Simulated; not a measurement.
# Electron bands of 1T-ZrSe₂ 4 layers

1T-ZrSe₂ 4 layers; a = 3.740 Å in the plane. These bands were computed with PBE (a plane-wave cutoff of 420 eV and 12 × 12 × 1 k-points). Zero is the top of the valence band.

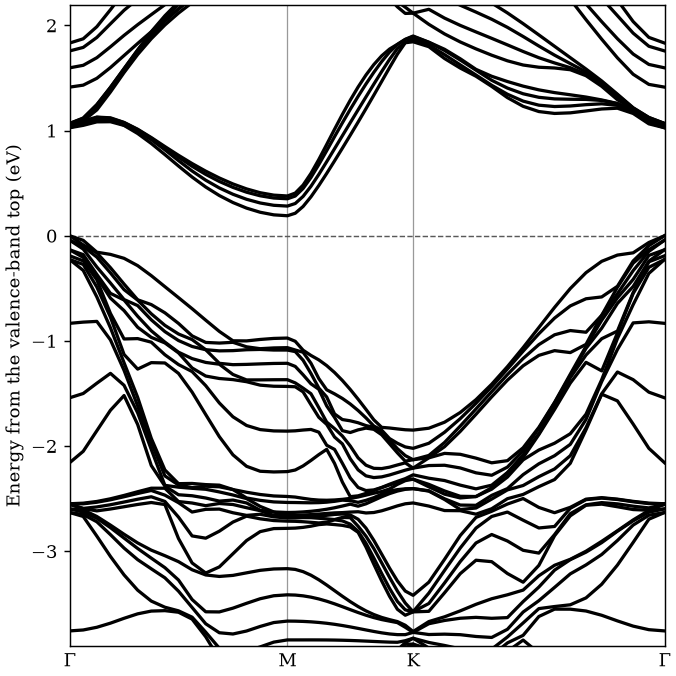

**Where on the path does the valence band peak?** At Γ.

**Where is the bottom of the conduction band?** At M.

**Is the gap on this path direct, and how large is it?** Indirect, 0.19 eV; the smallest vertical gap is 1.03 eV.

Gaps from PBE tend to fall short of measured ones, often by a third or more. The run leaves out spin–orbit coupling, which splits some of these bands by up to a few tenths of an eV.

The run (SCF, bands and DOS, PBE-D3(BJ), ZrSe2, 12 atoms, k-mesh 12×12×1, cutoff 420 eV) took 70 s on 4 threads of Intel Xeon Platinum 8375C at 2.90GHz (Ice Lake), shared host.
